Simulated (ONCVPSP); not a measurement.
# Pseudopotential generation for Ni: ONCV, PBE

Task: generate the file, and judge it by its errors in other configurations, its logarithmic derivatives, its ghosts and its cutoff.

The numbers are computed with ONCVPSP 4.0.1.1 (patched build) (PBE, scalar-relativistic, spin-unpolarised reference atom).

## Step 1: Settings

The settings as typed:

```
element                 : nickel (Ni, Z = 28)
type                    : optimised norm-conserving Vanderbilt (ONCV)
frozen core             : [Ne]
valence charge          : 18
reference configuration : 3s2 3p6 3d8 4s1.5 (charge +0.5)
partial waves           : 3s+4s: rc 1.10 bohr, ncon 4, nbas 8, qcut 11.2 1/bohr, 2 projectors; 3p: rc 0.95 bohr, ncon 3, nbas 7, qcut 18.5 1/bohr, 1 projector; 3d: rc 1.35 bohr, ncon 4, nbas 9, qcut 10.3 1/bohr, 2 projectors, debl 1.4 Ha
local potential         : polynomial inside 0.80 bohr (lpopt 1, dvloc0 6 Ha)
core correction         : Teter function fitted to the true core (icmod 2), fcfact 0.65
```

An earlier all-electron run gives the scale for the radii.

All-electron outer shells of the reference configuration (PBE, scalar-relativistic, ld1.x):

| shell | level (eV) | outermost node (bohr) | outermost maximum (bohr) |
| --- | --- | --- | --- |
| 2p | -848.97 | – | 0.16 |
| 3s | -115.41 | 0.30 | 0.64 |
| 3p | -75.74 | 0.27 | 0.65 |
| 3d | -13.20 | – | 0.63 |
| 4s | -9.28 | 0.92 | 2.18 |
| 4p | -4.22 | 1.00 | 2.87 |

## Step 2: Generation

Input file Ni.dat:

```
# ATOM AND REFERENCE CONFIGURATION
# atsym  z   nc   nv     iexc    psfile
  Ni 28.00    3    4        4      upf
#
#   n    l    f
    1    0    2.00
    2    0    2.00
    2    1    6.00
    3    0    2.00
    3    1    6.00
    3    2    8.00
    4    0    1.50
#
# PSEUDOPOTENTIAL AND OPTIMIZATION
# lmax
    2
#
#   l,   rc,      ep,       ncon, nbas, qcut
    0    1.10    0.00    4    8   11.20
    1    0.95    0.00    3    7   18.50
    2    1.35    0.00    4    9   10.30
#
# LOCAL POTENTIAL
# lloc, lpopt,  rc(5),   dvloc0
    4    1    0.80    6.00
#
# VANDERBILT-KLEINMAN-BYLANDER PROJECTORs
# l, nproj, debl
    0    2    2.70
    1    1    2.00
    2    2    1.40
#
# MODEL CORE CHARGE
# icmod, fcfact, rcfact
    2    0.65    0.95
#
# LOG DERIVATIVE ANALYSIS
# epsh1, epsh2, depsh
   -6.00    5.00    0.04
#
# OUTPUT GRID
# rlmax, drl
    6.00    0.01
#
# TEST CONFIGURATIONS
# ncnf
    4
# nvcnf
#   n    l    f
    4
    3    0    2.00
    3    1    6.00
    3    2    8.00
    4    0    2.00
#
    4
    3    0    2.00
    3    1    6.00
    3    2    8.00
    4    0    1.00
#
    4
    3    0    2.00
    3    1    6.00
    3    2    8.00
    4    0    0.00
#
    4
    3    0    2.00
    3    1    6.00
    3    2    9.00
    4    0    1.00
#
```

Started as:

```
$ oncvpsp.x < Ni.dat > Ni.out
```

The output, Ni.out (without the consistency checks and plot data):

```text
ONCVPSP  (Optimized Norm-Conservinng Vanderbilt PSeudopotential)
scalar-relativistic version 4.0.1.1, modified

#   n    l    f        energy (Ha)
    1    0    2.00    -3.0195350E+02
    2    0    2.00    -3.6238986E+01
    2    1    6.00    -3.1199114E+01
    3    0    2.00    -4.2411677E+00
    3    1    6.00    -2.7835382E+00
    3    2    8.00    -4.8517098E-01
    4    0    1.50    -3.4100907E-01

Reference configufation results
  iterations    30
  all-electron total energy (Ha)   -1.52040054D+03

Begin loop to  construct optimized pseudo wave functions
and semi-local pseudopoentials for all angular momenta

Calculating optimized projector #   1

 for l=   0

    Fraction of norm inside rc  0.896830
    Optimizing pswf for qcut=  11.21 a_B^-1,  ecut=  62.78 Ha
    Residual kinetic energy error=  4.26D-06 Ha

    Energy error per electron        Cutoff
         Ha          eV             Ha
         0.01000     0.27211       35.53
         0.00100     0.02721       45.82
         0.00010     0.00272       53.55
         0.00001     0.00027       59.92

Calculating optimized projector #   2

 for l=   0

    Fraction of norm inside rc  0.032894
    Optimizing pswf for qcut=  11.21 a_B^-1,  ecut=  62.78 Ha
    Residual kinetic energy error=  1.84D-06 Ha

    Energy error per electron        Cutoff
         Ha          eV             Ha
         0.01000     0.27211       23.10
         0.00100     0.02721       38.89
         0.00010     0.00272       49.54
         0.00001     0.00027       57.55

Calculating optimized projector #   1

 for l=   1

    Fraction of norm inside rc  0.749494
    Optimizing pswf for qcut=  18.50 a_B^-1,  ecut= 171.20 Ha
    Residual kinetic energy error=  3.86D-09 Ha

    Energy error per electron        Cutoff
         Ha          eV             Ha
         0.01000     0.27211       60.91
         0.00100     0.02721       91.81
         0.00010     0.00272      113.76
         0.00001     0.00027      131.25

   Wellstate for l =  2  n =  4
     eigenvalue =   0.9148
     asymptotic potential =   1.4148
     half-point radius =  2.7276

Calculating optimized projector #   1

 for l=   2

    Fraction of norm inside rc  0.788698
    Optimizing pswf for qcut=  10.29 a_B^-1,  ecut=  52.94 Ha
    Residual kinetic energy error=  1.18D-04 Ha

    Energy error per electron        Cutoff
         Ha          eV             Ha
         0.01000     0.27211       40.93
         0.00100     0.02721       47.11
         0.00010     0.00272       54.71
         0.00001     0.00027      165.73

Calculating optimized projector #   2

 for l=   2

    Fraction of norm inside rc  0.115084
    Optimizing pswf for qcut=  10.29 a_B^-1,  ecut=  52.94 Ha
    Residual kinetic energy error=  1.42D-04 Ha

    Energy error per electron        Cutoff
         Ha          eV             Ha
         0.01000     0.27211       39.47
         0.00100     0.02721       47.25
         0.00010     0.00272       54.56
         0.00001     0.00027      131.44

Construct Vanderbilt / Kleinmman-Bylander projectors

B matrix Hermiticity error, ll=   0
   1   2    4.5404E-04

  Orthonormal projector coefficients  1.3977E+01  1.9999E+00

B matrix Hermiticity error, ll=   2
   1   2    1.7955E-04

  Orthonormal projector coefficients -7.8981E+00 -2.7544E+00

Model core correction analysis
  based on d2Exc/dn_idn_j

d2excae - all-electron derivatives

   -4.360925D-02   -4.042721D-02   -2.945544D-02   -2.161797D-03
   -4.042741D-02   -3.878522D-02   -2.907521D-02   -2.591164D-03
   -2.945584D-02   -2.907544D-02   -2.684517D-02   -7.484132D-03
   -2.161502D-03   -2.590579D-03   -7.481971D-03   -3.726140D-02

d2excps - pseudofunction derivatives with no core correction

   -4.838462D-02   -4.212476D-02   -3.029741D-02   -2.714480D-03
   -4.212580D-02   -4.028693D-02   -3.078025D-02   -2.820489D-03
   -3.029786D-02   -3.078042D-02   -2.808545D-02   -7.340230D-03
   -2.714085D-03   -2.819920D-03   -7.338066D-03   -3.729407D-02

rms 2nd derivative error    1.588125E-03

amplitude prefactor, scale prefactor
   13.9682    1.1419

d2excps - pseudofunction derivatives with core correction

   -4.052335D-02   -3.943355D-02   -3.006957D-02   -2.124826D-03
   -3.943357D-02   -3.900474D-02   -3.072204D-02   -2.611893D-03
   -3.006972D-02   -3.072218D-02   -2.825342D-02   -7.312706D-03
   -2.124523D-03   -2.611313D-03   -7.310542D-03   -3.725039D-02

rms 2nd derivative error    1.111572E-03

Pseudoatom total energy -166.090407

Diagnostic tests using Vanderbilt-Kleinman-Bylander pseudopotentials
  1 or more projectors used as specified by nproj input data

   l    rcore       rmatch      e in        delta e   norm test  slope test

   0   1.1027788   1.1362616  -4.2411677   0.0000035   1.0002096   1.0002100
   0   1.1027788   1.1362616  -0.3410091   0.0000103   1.0000778   1.0000632

   1   0.9552936   0.9842984  -2.7835382  -0.0000504   0.9999897   1.0000263

   2   1.3515116   1.3925464  -0.4851710  -0.0000050   1.0001254   1.0001353
   2   1.3515116   1.3925464   0.9148290   0.0000077   1.0002640   1.0002640

 Testing for bound ghosts
   n   l    E NL Schr. Eq   E Basis Diag.   E Cutoff

   1   0       -4.241164       -4.241151    216.65
   2   0       -0.340999       -0.074420    216.65

   2   1       -2.783589       -2.782778    169.47

   3   2       -0.485176       -0.482503    242.75

 Testing for highly-localized positive-energy ghosts
       l    <radius>/rc     E Basis Diag.   E Cutoff

Test configuration 0

   n   l     f        eae           eps        diff
   1   0  2.0000 -301.95350152
   2   0  2.0000  -36.23898583
   2   1  6.0000  -31.19911405
   3   0  2.0000   -4.24116771   -4.24116418    3.53D-06
   3   1  6.0000   -2.78353823   -2.78358863   -5.04D-05
   3   2  8.0000   -0.48517098   -0.48517599   -5.01D-06
   4   0  1.5000   -0.34100907   -0.34099881    1.03D-05

    Total energies and differences
      AE_ref= -1.52040054D+03  AE_tst= -1.52040054D+03  dif=  0.00D+00
      PS_ref= -1.66090407D+02  PS_tst= -1.66090407D+02  dif=  3.38D-12
      PSP excitation error= -3.38D-12

Test configuration 1

   n   l     f        eae           eps        diff
   1   0  2.0000 -301.79302479
   2   0  2.0000  -36.08165790
   2   1  6.0000  -31.04152425
   3   0  2.0000   -4.08135507   -4.08126885    8.62D-05
   3   1  6.0000   -2.62346029   -2.62352438   -6.41D-05
   3   2  8.0000   -0.32611809   -0.32593265    1.85D-04
   4   0  2.0000   -0.20737762   -0.20740751   -2.99D-05

    Total energies and differences
      AE_ref= -1.52040054D+03  AE_tst= -1.52053716D+03  dif= -1.37D-01
      PS_ref= -1.66090407D+02  PS_tst= -1.66227051D+02  dif= -1.37D-01
      PSP excitation error=  2.05D-05

Test configuration 2

   n   l     f        eae           eps        diff
   1   0  2.0000 -302.12970706
   2   0  2.0000  -36.41105929
   2   1  6.0000  -31.37153017
   3   0  2.0000   -4.41610021   -4.41624008   -1.40D-04
   3   1  6.0000   -2.95872329   -2.95878284   -5.96D-05
   3   2  8.0000   -0.65871516   -0.65896401   -2.49D-04
   4   0  1.0000   -0.48450941   -0.48443106    7.84D-05

    Total energies and differences
      AE_ref= -1.52040054D+03  AE_tst= -1.52019455D+03  dif=  2.06D-01
      PS_ref= -1.66090407D+02  PS_tst= -1.65884419D+02  dif=  2.06D-01
      PSP excitation error=  9.48D-09

Test configuration 3

   n   l     f        eae           eps        diff
   1   0  2.0000 -302.52322818
   2   0  2.0000  -36.79354193
   2   1  6.0000  -31.75492161
   3   0  2.0000   -4.80484065   -4.80553202   -6.91D-04
   3   1  6.0000   -3.34774717   -3.34797442   -2.27D-04
   3   2  8.0000   -1.04241554   -1.04336394   -9.48D-04

    Total energies and differences
      AE_ref= -1.52040054D+03  AE_tst= -1.51955692D+03  dif=  8.44D-01
      PS_ref= -1.66090407D+02  PS_tst= -1.65246898D+02  dif=  8.44D-01
      PSP excitation error=  1.10D-04

Test configuration 4

   n   l     f        eae           eps        diff
   1   0  2.0000 -301.61056432
   2   0  2.0000  -35.87778085
   2   1  6.0000  -30.83974589
   3   0  2.0000   -3.89575397   -3.89558061    1.73D-04
   3   1  6.0000   -2.44273859   -2.44200939    7.29D-04
   3   2  9.0000   -0.17070397   -0.17111280   -4.09D-04
   4   0  1.0000   -0.16510629   -0.16468763    4.19D-04

    Total energies and differences
      AE_ref= -1.52040054D+03  AE_tst= -1.52059584D+03  dif= -1.95D-01
      PS_ref= -1.66090407D+02  PS_tst= -1.66286160D+02  dif= -1.96D-01
      PSP excitation error=  4.55D-04
```

Wall time 4.1 s (1 thread of Neoverse-V1, shared host).

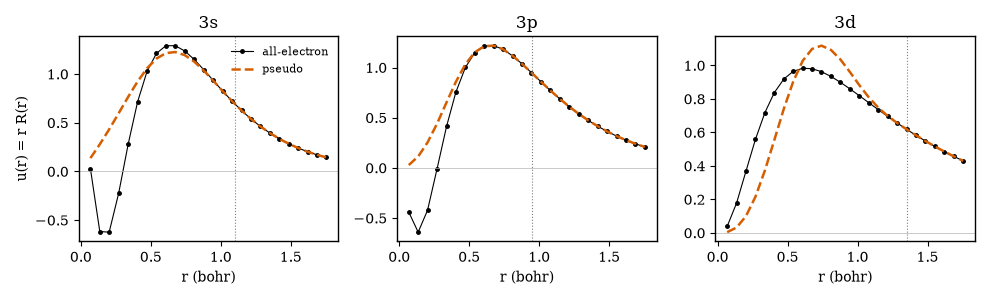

All-electron and pseudo partial waves (3s, 3p, 3d), with the matching radii dotted. The curves join 26 sampled radii, too few to resolve the innermost nodes.

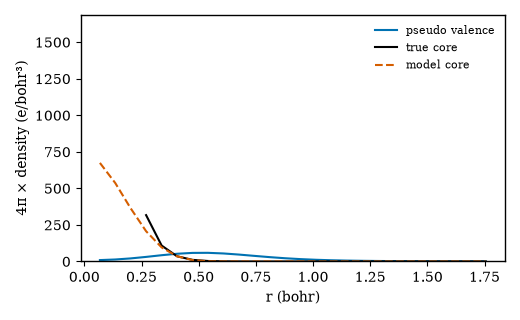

Valence density, true core and model core. The true core is left out near the nucleus, where the program caps it.

## Step 3: Transferability, from the output's test configurations

Energies count from the reference configuration 3s2 3p6 3d8 4s1.5; the error is all-electron less pseudo.

```csv
valence configuration,charge,ΔE all-electron (eV),error AE − PS (meV)
3s2 3p6 3d8 4s2,0,-3.718,+0.6
3s2 3p6 3d8 4s1,+1,5.605,0.0
3s2 3p6 3d8 4s0,+2,22.956,+3.0
3s2 3p6 3d9 4s1,0,-5.314,+12
```

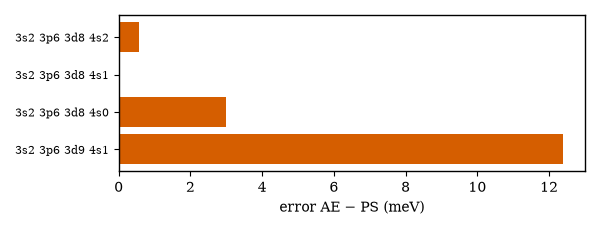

Error of the potential in each test configuration.

## Step 4: Logarithmic derivatives

Taken from the files of the generation run. The phase is arctan(r·R′/R) of the radial function R, unwrapped, with energies in Ha. A pole is an energy at which the radial function vanishes at the test radius. The pseudo phase is shifted by a multiple of π to meet the all-electron one at the reference energy. Levels narrower than the energy grid can be missing from the poles. The last column is the largest difference on the grid between −0.5 and +0.5 Ha.

```tsv
channel	radius (bohr)	reference (Ha)	poles AE	poles PS	window around the reference with phases within 0.05 rad (Ha)	largest difference near zero (rad)
s	1.12	-0.34	-2.87	-2.87	the whole range	0.000
p	0.97	-2.78	0.28	0.25	the whole range	0.002
d	1.37	-0.49	0.25	0.25	the whole range	0.000
```

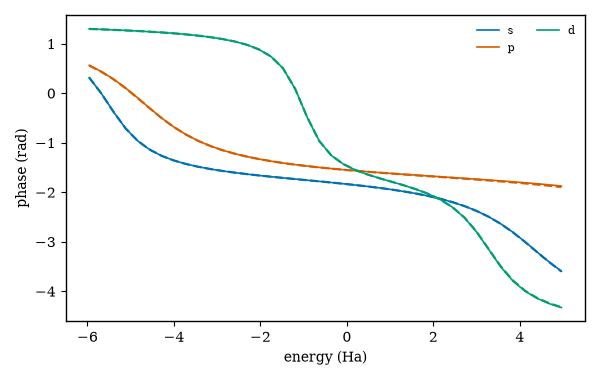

Phases by channel: all-electron solid, pseudo dashed.

## Step 5: Plane-wave cutoff and ghosts

From the same output: the cutoffs (Ha) at which the residual kinetic energy of the hardest occupied pseudo-wave falls to 1 and 0.1 mHa per electron are 92 Ha and 114 Ha.

The program's own ghost test: no bound ghost flagged; no localised positive-energy state flagged.

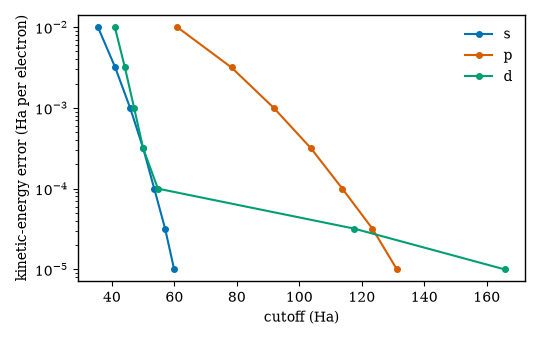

Convergence profile of the first projector's wave in each channel.

## Step 6: What came out

| quantity | value |
| --- | --- |
| cutoffs for 1 and 0.1 mHa per electron, occupied waves | 92 Ha and 114 Ha |
| bound ghosts | none found |
| GHOST(+) flags | none at low energy |
| largest test error (AE − PS) | +12 meV, for 3s2 3p6 3d9 4s1 |
| largest phase difference near zero energy, channels read | 0.002 rad |
| rms error of d²Exc/dn², without and with the model core | 1.59 and 1.11 mHa |

**Reading.** By total energies transferability is good: the largest error is 12 meV on 5.3 eV, for 3s2 3p6 3d9 4s1. The potential is very hard: the looser tolerance needs 92 Ha. At the looser tolerance the 3p wave is the slowest; 3d needs 47 Ha. The program's ghost test flags no bound state. Near zero energy the phases of the channels with partial waves agree within 0.002 rad.
